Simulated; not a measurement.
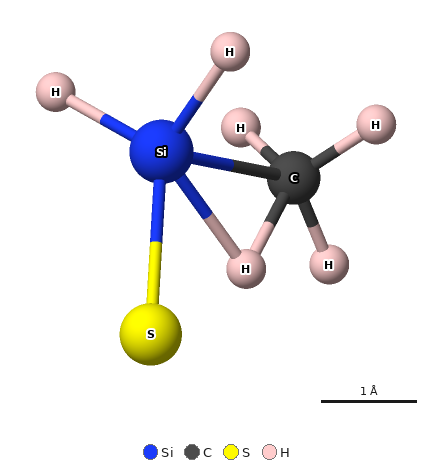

Fig. 1: The input geometry (ball-and-stick view, seen at a tilt). Bond lengths as drawn: C–H 1.09 to 1.36 Å, C–Si 2.10 Å, H–Si 1.48 to 1.68 Å and S–Si 2.04 Å.

# CH$_{6}$SSi: molecular dynamics (part 1 of 4)

The run: molecular dynamics of CH$_{6}$SSi. Method and program: RKS r2SCANh/6-31G*.

It belongs to a series of runs on one base structure; here: dynamics from the highest image of the converged band.

Input:
```yaml
crystal:
  periodic: [false, false, false]
  atoms:
    - { symbol: Si, position_ang: [-0.801116, -0.767098, 0.125639] }
    - { symbol: C, position_ang: [0.58225, 0.804994, 0.036111] }
    - { symbol: S, position_ang: [0.164115, -2.098411, -1.076312] }
    - { symbol: H, position_ang: [0.672158, -0.401936, -0.594385] }
    - { symbol: H, position_ang: [-2.030965, -0.065475, -0.32278] }
    - { symbol: H, position_ang: [-0.847703, -0.928085, 1.601009] }
    - { symbol: H, position_ang: [-0.132092, 1.601341, -0.194064] }
    - { symbol: H, position_ang: [0.95726, 0.867659, 1.058865] }
    - { symbol: H, position_ang: [1.435889, 0.987013, -0.634182] }
basis:
  gaussian: { orbitals: "6-31G*" }
hamiltonian:
  xc: r2scanh
md:
  timestep: 0.5
  n_steps: 200
  ensemble: nve
  temperature: 300.0
  initial_velocities: maxwell_boltzmann
  seed: 6571
```

Run as:
```bash
dft run input.yaml --threads 2 --pin off --max-ram 3072MiB --backend cpu --events-out ev --progress --plain --runs-dir out
```

The program's output:
```
Engine: dft, aarch64-unknown-linux-gnu
Functional definition: r2SCANh
  parameter a = 0.1
  parameter k0 = 0.174
  parameter k1 = 0.065
  parameter a1 = 4.9479
  exchange = (1 - a)*r2scan_x(k0 = k0, k1 = k1, a1 = a1) + a*exact_x
  correlation = r2scan_c
717 factors; integrals over basis functions are off by at most 6.9e-4 eV
mean field evaluation 1: about -19839.8741 eV, gradient 3.5e1 eV
mean field evaluation 2: about -19839.2288 eV, gradient 3.7e1 eV
mean field evaluation 4: about -19842.9502 eV, gradient 8.7e-1 eV
mean field evaluation 8: about -19842.9522 eV, gradient 3.2e-2 eV
mean field -19842.95220802 eV, -729.2150436086 hartree, gradient 4.4e-5 eV, S^2 0.000000; 0 other end points of the search recorded, 0 dependent functions left out
the calculation of the forces begins
reference -19842.95221590 eV, -729.2150438982 hartree; 21, 21 occupied and 44, 44 virtual orbitals, 717 factors
md step     0: t =     0.00 fs  T =   300.0 K  F+E_penalty+E_count = -19842.95220802 eV  E_kin = 0.271446 eV  conserved = -19842.68076202 eV  (24 SCF iters)
these checks for a lower state are left out or cut short: starts, cluster_reference, orbital_swaps, neighbouring_geometries, increment
717 factors; integrals over basis functions are off by at most 7.0e-4 eV
mean field evaluation 16: about -19842.9471 eV, gradient 2.0e-3 eV
mean field -19842.94676364 eV, -729.2148435315 hartree, gradient 1.0e-5 eV, S^2 0.000000; 0 other end points of the search recorded, 0 dependent functions left out
the calculation of the forces begins
reference -19842.94677152 eV, -729.2148438209 hartree; 21, 21 occupied and 44, 44 virtual orbitals, 717 factors
md step     1: t =     0.50 fs  T =   294.1 K  F+E_penalty+E_count = -19842.94676364 eV  E_kin = 0.266083 eV  conserved = -19842.68068087 eV  (29 SCF iters)
[... from here on the SCF iterations and repeated set-up lines of each step are left out, up to the last step ...]
md step     2: t =     1.00 fs  T =   276.8 K  F+E_penalty+E_count = -19842.93094090 eV  E_kin = 0.250457 eV  conserved = -19842.68048426 eV  (29 SCF iters)
md step     3: t =     1.50 fs  T =   251.5 K  F+E_penalty+E_count = -19842.90779169 eV  E_kin = 0.227564 eV  conserved = -19842.68022750 eV  (29 SCF iters)
md step     4: t =     2.00 fs  T =   222.6 K  F+E_penalty+E_count = -19842.88135013 eV  E_kin = 0.201381 eV  conserved = -19842.67996933 eV  (29 SCF iters)
md step     5: t =     2.50 fs  T =   194.4 K  F+E_penalty+E_count = -19842.85570144 eV  E_kin = 0.175942 eV  conserved = -19842.67975922 eV  (28 SCF iters)
md step     6: t =     3.00 fs  T =   170.8 K  F+E_penalty+E_count = -19842.83418378 eV  E_kin = 0.154553 eV  conserved = -19842.67963080 eV  (23 SCF iters)
md step     7: t =     3.50 fs  T =   153.9 K  F+E_penalty+E_count = -19842.81884264 eV  E_kin = 0.139244 eV  conserved = -19842.67959846 eV  (23 SCF iters)
md step     8: t =     4.00 fs  T =   144.3 K  F+E_penalty+E_count = -19842.81019695 eV  E_kin = 0.130540 eV  conserved = -19842.67965650 eV  (23 SCF iters)
md step     9: t =     4.50 fs  T =   141.0 K  F+E_penalty+E_count = -19842.80733344 eV  E_kin = 0.127553 eV  conserved = -19842.67978006 eV  (23 SCF iters)
md step    10: t =     5.00 fs  T =   141.9 K  F+E_penalty+E_count = -19842.80831118 eV  E_kin = 0.128382 eV  conserved = -19842.67992888 eV  (28 SCF iters)
md step    11: t =     5.50 fs  T =   144.5 K  F+E_penalty+E_count = -19842.81080802 eV  E_kin = 0.130753 eV  conserved = -19842.68005540 eV  (29 SCF iters)
md step    12: t =     6.00 fs  T =   146.7 K  F+E_penalty+E_count = -19842.81286654 eV  E_kin = 0.132747 eV  conserved = -19842.68011977 eV  (29 SCF iters)
md step    13: t =     6.50 fs  T =   147.4 K  F+E_penalty+E_count = -19842.81351069 eV  E_kin = 0.133405 eV  conserved = -19842.68010593 eV  (29 SCF iters)
md step    14: t =     7.00 fs  T =   146.9 K  F+E_penalty+E_count = -19842.81298146 eV  E_kin = 0.132948 eV  conserved = -19842.68003307 eV  (29 SCF iters)
md step    15: t =     7.50 fs  T =   146.4 K  F+E_penalty+E_count = -19842.81243438 eV  E_kin = 0.132485 eV  conserved = -19842.67994984 eV  (29 SCF iters)
md step    16: t =     8.00 fs  T =   147.3 K  F+E_penalty+E_count = -19842.81319151 eV  E_kin = 0.133281 eV  conserved = -19842.67991017 eV  (29 SCF iters)
md step    17: t =     8.50 fs  T =   150.3 K  F+E_penalty+E_count = -19842.81592138 eV  E_kin = 0.135980 eV  conserved = -19842.67994187 eV  (25 SCF iters)
md step    18: t =     9.00 fs  T =   154.9 K  F+E_penalty+E_count = -19842.82021996 eV  E_kin = 0.140193 eV  conserved = -19842.68002708 eV  (28 SCF iters)
md step    19: t =     9.50 fs  T =   160.0 K  F+E_penalty+E_count = -19842.82486475 eV  E_kin = 0.144751 eV  conserved = -19842.68011418 eV  (28 SCF iters)
md step    20: t =    10.00 fs  T =   164.1 K  F+E_penalty+E_count = -19842.82858644 eV  E_kin = 0.148438 eV  conserved = -19842.68014834 eV  (28 SCF iters)
md step    21: t =    10.50 fs  T =   166.7 K  F+E_penalty+E_count = -19842.83089397 eV  E_kin = 0.150790 eV  conserved = -19842.68010350 eV  (28 SCF iters)
md step    22: t =    11.00 fs  T =   168.5 K  F+E_penalty+E_count = -19842.83248848 eV  E_kin = 0.152496 eV  conserved = -19842.67999240 eV  (28 SCF iters)
md step    23: t =    11.50 fs  T =   171.6 K  F+E_penalty+E_count = -19842.83509644 eV  E_kin = 0.155241 eV  conserved = -19842.67985550 eV  (28 SCF iters)
md step    24: t =    12.00 fs  T =   178.1 K  F+E_penalty+E_count = -19842.84087042 eV  E_kin = 0.161130 eV  conserved = -19842.67973997 eV  (28 SCF iters)
md step    25: t =    12.50 fs  T =   190.1 K  F+E_penalty+E_count = -19842.85166819 eV  E_kin = 0.171986 eV  conserved = -19842.67968215 eV  (28 SCF iters)
md step    26: t =    13.00 fs  T =   208.6 K  F+E_penalty+E_count = -19842.86848012 eV  E_kin = 0.188780 eV  conserved = -19842.67970031 eV  (28 SCF iters)
md step    27: t =    13.50 fs  T =   233.6 K  F+E_penalty+E_count = -19842.89112853 eV  E_kin = 0.211333 eV  conserved = -19842.67979559 eV  (28 SCF iters)
md step    28: t =    14.00 fs  T =   263.3 K  F+E_penalty+E_count = -19842.91823586 eV  E_kin = 0.238280 eV  conserved = -19842.67995612 eV  (28 SCF iters)
md step    29: t =    14.50 fs  T =   295.4 K  F+E_penalty+E_count = -19842.94741012 eV  E_kin = 0.267251 eV  conserved = -19842.68015934 eV  (28 SCF iters)
md step    30: t =    15.00 fs  T =   326.3 K  F+E_penalty+E_count = -19842.97562089 eV  E_kin = 0.295251 eV  conserved = -19842.68036971 eV  (28 SCF iters)
md step    31: t =    15.50 fs  T =   352.8 K  F+E_penalty+E_count = -19842.99978727 eV  E_kin = 0.319252 eV  conserved = -19842.68053480 eV  (28 SCF iters)
md step    32: t =    16.00 fs  T =   372.5 K  F+E_penalty+E_count = -19843.01759911 eV  E_kin = 0.337007 eV  conserved = -19842.68059202 eV  (28 SCF iters)
md step    33: t =    16.50 fs  T =   384.6 K  F+E_penalty+E_count = -19843.02846502 eV  E_kin = 0.347977 eV  conserved = -19842.68048830 eV  (28 SCF iters)
md step    34: t =    17.00 fs  T =   391.3 K  F+E_penalty+E_count = -19843.03427705 eV  E_kin = 0.354065 eV  conserved = -19842.68021158 eV  (28 SCF iters)
md step    35: t =    17.50 fs  T =   397.5 K  F+E_penalty+E_count = -19843.03951619 eV  E_kin = 0.359695 eV  conserved = -19842.67982155 eV  (26 SCF iters)
md step    36: t =    18.00 fs  T =   409.8 K  F+E_penalty+E_count = -19843.05027996 eV  E_kin = 0.370830 eV  conserved = -19842.67944985 eV  (28 SCF iters)
md step    37: t =    18.50 fs  T =   434.4 K  F+E_penalty+E_count = -19843.07226470 eV  E_kin = 0.393012 eV  conserved = -19842.67925315 eV  (28 SCF iters)
md step    38: t =    19.00 fs  T =   474.2 K  F+E_penalty+E_count = -19843.10843064 eV  E_kin = 0.429098 eV  conserved = -19842.67933284 eV  (28 SCF iters)
md step    39: t =    19.50 fs  T =   528.1 K  F+E_penalty+E_count = -19843.15751651 eV  E_kin = 0.477840 eV  conserved = -19842.67967668 eV  (28 SCF iters)
md step    40: t =    20.00 fs  T =   590.3 K  F+E_penalty+E_count = -19843.21425469 eV  E_kin = 0.534091 eV  conserved = -19842.68016346 eV  (28 SCF iters)
md step    41: t =    20.50 fs  T =   652.7 K  F+E_penalty+E_count = -19843.27120625 eV  E_kin = 0.590578 eV  conserved = -19842.68062793 eV  (28 SCF iters)
md step    42: t =    21.00 fs  T =   707.7 K  F+E_penalty+E_count = -19843.32126289 eV  E_kin = 0.640322 eV  conserved = -19842.68094104 eV  (28 SCF iters)
md step    43: t =    21.50 fs  T =   750.0 K  F+E_penalty+E_count = -19843.35966323 eV  E_kin = 0.678618 eV  conserved = -19842.68104571 eV  (28 SCF iters)
md step    44: t =    22.00 fs  T =   778.0 K  F+E_penalty+E_count = -19843.38490133 eV  E_kin = 0.703944 eV  conserved = -19842.68095756 eV  (28 SCF iters)
md step    45: t =    22.50 fs  T =   793.3 K  F+E_penalty+E_count = -19843.39853197 eV  E_kin = 0.717799 eV  conserved = -19842.68073343 eV  (28 SCF iters)
md step    46: t =    23.00 fs  T =   800.0 K  F+E_penalty+E_count = -19843.40430356 eV  E_kin = 0.723863 eV  conserved = -19842.68044097 eV  (28 SCF iters)
md step    47: t =    23.50 fs  T =   803.4 K  F+E_penalty+E_count = -19843.40707581 eV  E_kin = 0.726933 eV  conserved = -19842.68014317 eV  (28 SCF iters)
md step    48: t =    24.00 fs  T =   808.9 K  F+E_penalty+E_count = -19843.41179346 eV  E_kin = 0.731901 eV  conserved = -19842.67989241 eV  (28 SCF iters)
md step    49: t =    24.50 fs  T =   821.0 K  F+E_penalty+E_count = -19843.42261007 eV  E_kin = 0.742876 eV  conserved = -19842.67973411 eV  (28 SCF iters)
md step    50: t =    25.00 fs  T =   842.6 K  F+E_penalty+E_count = -19843.44214903 eV  E_kin = 0.762444 eV  conserved = -19842.67970459 eV  (28 SCF iters)
md step    51: t =    25.50 fs  T =   874.3 K  F+E_penalty+E_count = -19843.47093341 eV  E_kin = 0.791109 eV  conserved = -19842.67982419 eV  (28 SCF iters)
md step    52: t =    26.00 fs  T =   914.0 K  F+E_penalty+E_count = -19843.50710402 eV  E_kin = 0.827021 eV  conserved = -19842.68008310 eV  (28 SCF iters)
md step    53: t =    26.50 fs  T =   957.3 K  F+E_penalty+E_count = -19843.54663820 eV  E_kin = 0.866213 eV  conserved = -19842.68042527 eV  (28 SCF iters)
md step    54: t =    27.00 fs  T =   998.6 K  F+E_penalty+E_count = -19843.58428028 eV  E_kin = 0.903535 eV  conserved = -19842.68074527 eV  (26 SCF iters)
md step    55: t =    27.50 fs  T =  1032.6 K  F+E_penalty+E_count = -19843.61520012 eV  E_kin = 0.934288 eV  conserved = -19842.68091185 eV  (28 SCF iters)
md step    56: t =    28.00 fs  T =  1056.8 K  F+E_penalty+E_count = -19843.63699624 eV  E_kin = 0.956175 eV  conserved = -19842.68082106 eV  (28 SCF iters)
md step    57: t =    28.50 fs  T =  1072.8 K  F+E_penalty+E_count = -19843.65120321 eV  E_kin = 0.970735 eV  conserved = -19842.68046830 eV  (28 SCF iters)
md step    58: t =    29.00 fs  T =  1086.7 K  F+E_penalty+E_count = -19843.66325056 eV  E_kin = 0.983257 eV  conserved = -19842.67999326 eV  (28 SCF iters)
md step    59: t =    29.50 fs  T =  1105.9 K  F+E_penalty+E_count = -19843.68028941 eV  E_kin = 1.000654 eV  conserved = -19842.67963529 eV  (28 SCF iters)
md step    60: t =    30.00 fs  T =  1136.1 K  F+E_penalty+E_count = -19843.70760054 eV  E_kin = 1.028001 eV  conserved = -19842.67959999 eV  (28 SCF iters)
md step    61: t =    30.50 fs  T =  1177.8 K  F+E_penalty+E_count = -19843.74557573 eV  E_kin = 1.065655 eV  conserved = -19842.67992097 eV  (28 SCF iters)
md step    62: t =    31.00 fs  T =  1225.4 K  F+E_penalty+E_count = -19843.78923752 eV  E_kin = 1.108796 eV  conserved = -19842.68044147 eV  (28 SCF iters)
md step    63: t =    31.50 fs  T =  1270.6 K  F+E_penalty+E_count = -19843.83058071 eV  E_kin = 1.149656 eV  conserved = -19842.68092426 eV  (28 SCF iters)
md step    64: t =    32.00 fs  T =  1305.2 K  F+E_penalty+E_count = -19843.86214698 eV  E_kin = 1.180956 eV  conserved = -19842.68119082 eV  (28 SCF iters)
md step    65: t =    32.50 fs  T =  1324.7 K  F+E_penalty+E_count = -19843.87978438 eV  E_kin = 1.198599 eV  conserved = -19842.68118583 eV  (28 SCF iters)
md step    66: t =    33.00 fs  T =  1329.1 K  F+E_penalty+E_count = -19843.88357885 eV  E_kin = 1.202622 eV  conserved = -19842.68095699 eV  (28 SCF iters)
md step    67: t =    33.50 fs  T =  1322.4 K  F+E_penalty+E_count = -19843.87717955 eV  E_kin = 1.196576 eV  conserved = -19842.68060340 eV  (28 SCF iters)
md step    68: t =    34.00 fs  T =  1310.8 K  F+E_penalty+E_count = -19843.86628160 eV  E_kin = 1.186055 eV  conserved = -19842.68022702 eV  (28 SCF iters)
md step    69: t =    34.50 fs  T =  1300.9 K  F+E_penalty+E_count = -19843.85699535 eV  E_kin = 1.177085 eV  conserved = -19842.67991071 eV  (28 SCF iters)
md step    70: t =    35.00 fs  T =  1298.3 K  F+E_penalty+E_count = -19843.85447730 eV  E_kin = 1.174762 eV  conserved = -19842.67971560 eV  (28 SCF iters)
md step    71: t =    35.50 fs  T =  1306.6 K  F+E_penalty+E_count = -19843.86191663 eV  E_kin = 1.182238 eV  conserved = -19842.67967869 eV  (28 SCF iters)
md step    72: t =    36.00 fs  T =  1326.4 K  F+E_penalty+E_count = -19843.87991922 eV  E_kin = 1.200108 eV  conserved = -19842.67981112 eV  (28 SCF iters)
md step    73: t =    36.50 fs  T =  1355.2 K  F+E_penalty+E_count = -19843.90633629 eV  E_kin = 1.226244 eV  conserved = -19842.68009217 eV  (26 SCF iters)
md step    74: t =    37.00 fs  T =  1388.3 K  F+E_penalty+E_count = -19843.93660874 eV  E_kin = 1.256141 eV  conserved = -19842.68046796 eV  (28 SCF iters)
md step    75: t =    37.50 fs  T =  1418.9 K  F+E_penalty+E_count = -19843.96467783 eV  E_kin = 1.283834 eV  conserved = -19842.68084401 eV  (28 SCF iters)
md step    76: t =    38.00 fs  T =  1440.5 K  F+E_penalty+E_count = -19843.98448756 eV  E_kin = 1.303384 eV  conserved = -19842.68110341 eV  (28 SCF iters)
md step    77: t =    38.50 fs  T =  1448.6 K  F+E_penalty+E_count = -19843.99183205 eV  E_kin = 1.310697 eV  conserved = -19842.68113505 eV  (28 SCF iters)
md step    78: t =    39.00 fs  T =  1442.5 K  F+E_penalty+E_count = -19843.98605468 eV  E_kin = 1.305171 eV  conserved = -19842.68088366 eV  (28 SCF iters)
md step    79: t =    39.50 fs  T =  1426.2 K  F+E_penalty+E_count = -19843.97084956 eV  E_kin = 1.290450 eV  conserved = -19842.68039962 eV  (28 SCF iters)
md step    80: t =    40.00 fs  T =  1407.6 K  F+E_penalty+E_count = -19843.95346063 eV  E_kin = 1.273618 eV  conserved = -19842.67984301 eV  (26 SCF iters)
md step    81: t =    40.50 fs  T =  1395.7 K  F+E_penalty+E_count = -19843.94224080 eV  E_kin = 1.262817 eV  conserved = -19842.67942336 eV  (27 SCF iters)
md step    82: t =    41.00 fs  T =  1397.2 K  F+E_penalty+E_count = -19843.94350247 eV  E_kin = 1.264206 eV  conserved = -19842.67929673 eV  (28 SCF iters)
md step    83: t =    41.50 fs  T =  1414.3 K  F+E_penalty+E_count = -19843.95916725 eV  E_kin = 1.279676 eV  conserved = -19842.67949091 eV  (28 SCF iters)
md step    84: t =    42.00 fs  T =  1443.8 K  F+E_penalty+E_count = -19843.98631652 eV  E_kin = 1.306409 eV  conserved = -19842.67990786 eV  (28 SCF iters)
md step    85: t =    42.50 fs  T =  1479.0 K  F+E_penalty+E_count = -19844.01863075 eV  E_kin = 1.338242 eV  conserved = -19842.68038866 eV  (28 SCF iters)
md step    86: t =    43.00 fs  T =  1511.9 K  F+E_penalty+E_count = -19844.04878857 eV  E_kin = 1.368004 eV  conserved = -19842.68078494 eV  (28 SCF iters)
md step    87: t =    43.50 fs  T =  1535.9 K  F+E_penalty+E_count = -19844.07074981 eV  E_kin = 1.389748 eV  conserved = -19842.68100221 eV  (28 SCF iters)
md step    88: t =    44.00 fs  T =  1547.5 K  F+E_penalty+E_count = -19844.08123833 eV  E_kin = 1.400227 eV  conserved = -19842.68101170 eV  (28 SCF iters)
md step    89: t =    44.50 fs  T =  1546.6 K  F+E_penalty+E_count = -19844.08022101 eV  E_kin = 1.399382 eV  conserved = -19842.68083876 eV  (28 SCF iters)
md step    90: t =    45.00 fs  T =  1536.2 K  F+E_penalty+E_count = -19844.07051553 eV  E_kin = 1.389967 eV  conserved = -19842.68054875 eV  (28 SCF iters)
md step    91: t =    45.50 fs  T =  1521.4 K  F+E_penalty+E_count = -19844.05677795 eV  E_kin = 1.376554 eV  conserved = -19842.68022396 eV  (28 SCF iters)
md step    92: t =    46.00 fs  T =  1507.8 K  F+E_penalty+E_count = -19844.04420113 eV  E_kin = 1.364255 eV  conserved = -19842.67994638 eV  (26 SCF iters)
md step    93: t =    46.50 fs  T =  1500.2 K  F+E_penalty+E_count = -19844.03722032 eV  E_kin = 1.357441 eV  conserved = -19842.67977949 eV  (28 SCF iters)
md step    94: t =    47.00 fs  T =  1501.7 K  F+E_penalty+E_count = -19844.03849074 eV  E_kin = 1.358731 eV  conserved = -19842.67976007 eV  (28 SCF iters)
md step    95: t =    47.50 fs  T =  1512.4 K  F+E_penalty+E_count = -19844.04831897 eV  E_kin = 1.368432 eV  conserved = -19842.67988740 eV  (28 SCF iters)
md step    96: t =    48.00 fs  T =  1530.2 K  F+E_penalty+E_count = -19844.06468376 eV  E_kin = 1.384562 eV  conserved = -19842.68012201 eV  (28 SCF iters)
md step    97: t =    48.50 fs  T =  1551.1 K  F+E_penalty+E_count = -19844.08387535 eV  E_kin = 1.403485 eV  conserved = -19842.68039033 eV  (28 SCF iters)
md step    98: t =    49.00 fs  T =  1570.5 K  F+E_penalty+E_count = -19844.10165509 eV  E_kin = 1.421052 eV  conserved = -19842.68060343 eV  (28 SCF iters)
md step    99: t =    49.50 fs  T =  1584.8 K  F+E_penalty+E_count = -19844.11463588 eV  E_kin = 1.433948 eV  conserved = -19842.68068838 eV  (28 SCF iters)
md step   100: t =    50.00 fs  T =  1592.3 K  F+E_penalty+E_count = -19844.12139563 eV  E_kin = 1.440773 eV  conserved = -19842.68062302 eV  (28 SCF iters)
md step   101: t =    50.50 fs  T =  1594.1 K  F+E_penalty+E_count = -19844.12281390 eV  E_kin = 1.442365 eV  conserved = -19842.68044906 eV  (28 SCF iters)
md step   102: t =    51.00 fs  T =  1592.8 K  F+E_penalty+E_count = -19844.12143269 eV  E_kin = 1.441179 eV  conserved = -19842.68025343 eV  (28 SCF iters)
md step   103: t =    51.50 fs  T =  1591.5 K  F+E_penalty+E_count = -19844.12015773 eV  E_kin = 1.440038 eV  conserved = -19842.68011957 eV  (28 SCF iters)
md step   104: t =    52.00 fs  T =  1592.5 K  F+E_penalty+E_count = -19844.12100182 eV  E_kin = 1.440913 eV  conserved = -19842.68008897 eV  (28 SCF iters)
md step   105: t =    52.50 fs  T =  1596.2 K  F+E_penalty+E_count = -19844.12442101 eV  E_kin = 1.444260 eV  conserved = -19842.68016115 eV  (28 SCF iters)
md step   106: t =    53.00 fs  T =  1601.4 K  F+E_penalty+E_count = -19844.12930363 eV  E_kin = 1.448997 eV  conserved = -19842.68030678 eV  (27 SCF iters)
```

The r2SCANh/6-31G* dynamics run behind this (9 atoms in its input) took 7.3 min of wall time on 2 threads of Arm Neoverse V2, with a peak memory of 0.14 GiB. The host was shared, so the time is rough. The program was a development build.
